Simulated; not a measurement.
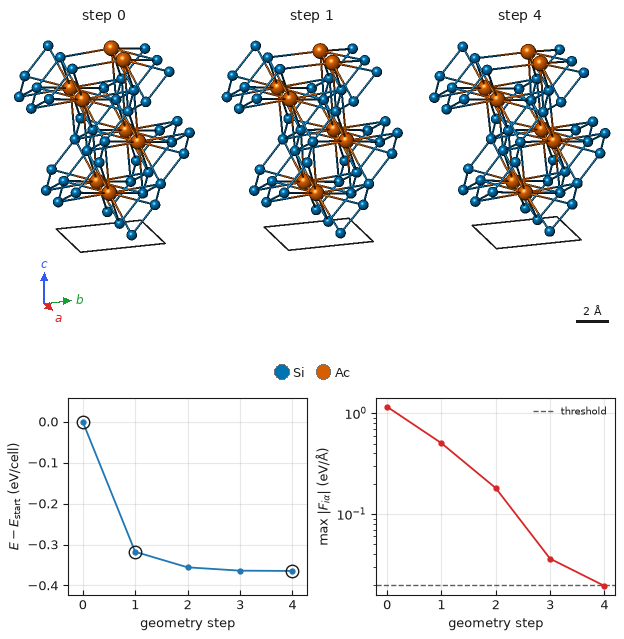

Frames of a relaxation of a slab of composition AcSi2 (cut from the P6/mmm phase), marked on the history of the run. Style: ball-and-stick. Shown: the 2 × 1 repeat of the cell, outlined in the plane, without the vacuum, slightly off an axis.

The slab is the (1 0 1) face of AcSi2.

These are results of DFT PBE, scalar-relativistic, plane waves, PAW, not measurements.

Input file:
```yaml
crystal:
  lattice:
    - [4.2185570283, 0.0, 0.0]
    - [-2.1092785142, 5.8828650484, 0.0]
    - [0.0, 0.0, 25.9767411202]
  atoms:
    - { symbol: Si, position: [0.2821388324, 0.5642776648, 0.2887198192] }
    - { symbol: Si, position: [0.4106941619, 0.8213883238, 0.3622085777] }
    - { symbol: Ac, position: [0.6928329943, 0.3856659885, 0.3805807674] }
    - { symbol: Si, position: [0.9749718266, 0.9499436533, 0.398952957] }
    - { symbol: Si, position: [0.1035271561, 0.2070543123, 0.4724417155] }
    - { symbol: Ac, position: [0.3856659885, 0.771331977, 0.4908139052] }
    - { symbol: Si, position: [0.6678048209, 0.3356096418, 0.5091860948] }
    - { symbol: Si, position: [0.7963601504, 0.5927203008, 0.5826748534] }
    - { symbol: Ac, position: [0.0784989828, 0.1569979655, 0.601047043] }
    - { symbol: Si, position: [0.3606378151, 0.7212756303, 0.6194192326] }
    - { symbol: Si, position: [0.4891931446, 0.9783862893, 0.6929079912] }
    - { symbol: Ac, position: [0.771331977, 0.5426639541, 0.7112801808] }
basis:
  ecutwfc: 600
  ecutrho_ratio: 5
kpoints:
  mp_grid: { grid: [9, 6, 1] }
hamiltonian:
  xc: pbe
scf:
  occupations: { method: gaussian, width: 0.1 }
output:
  forces: true
  eigenvalues: true
  write_density: true
  write_potential: true
  elf: true
  volumetric_format: npy
relax:
  adjacent_minimum: "off"
  f_tol: 0.02
  max_steps: 60
efield:
  axis: 3
  dipole_correction: true
  ramp_width: 0.04
```

Run as
```bash
dft run input.yaml --threads 2 --pin off --max-ram 5632MiB --backend cpu --events-out ev --progress --plain --runs-dir out
```

### Describe the path.

The atom that moves furthest relative to the structure's centre is Si1 (0.27 Å at 29° to the normal (+c side)). By element the largest moves are Si 0.27 Å, Ac 0.24 Å. The lattice vectors keep their values. Near-neighbour distances that change, for instance: Si10–Ac12 3.354 → 3.162 Å, Si1–Si2 2.436 → 2.246 Å, Si11–Ac12 3.354 → 3.229 Å, Si11–Ac12 (another image) 3.354 → 3.472 Å. Bond angles that change, for instance: Si2–Si1–Ac3 68.7° → 74.4°, Si10–Ac12–Si10 77.9° → 83.7°, Si10–Ac12–Si11 93.1° → 98.4°. The energy falls by 0.365 eV per cell of the calculation in 4 geometry steps. Largest force component: 1.2 eV/Å at the start, 0.019 eV/Å at the end. The run took 18 min on 2 threads of Arm Neoverse V1, on a shared host, peak memory 3 GiB. From step 0 to 1: Ac12 moves most (0.19 Å), energy −0.318 eV per cell of the calculation. From step 1 to 4: Si1 moves most (0.13 Å), energy −46.7 meV per cell of the calculation.

```
step  E − E(0), meV/atom  largest force component, eV/Å
   0                0.00                         1.1578
   1              -26.48                         0.5046
   2              -29.64                         0.1810
   3              -30.32                         0.0362
   4              -30.38                         0.0194
```
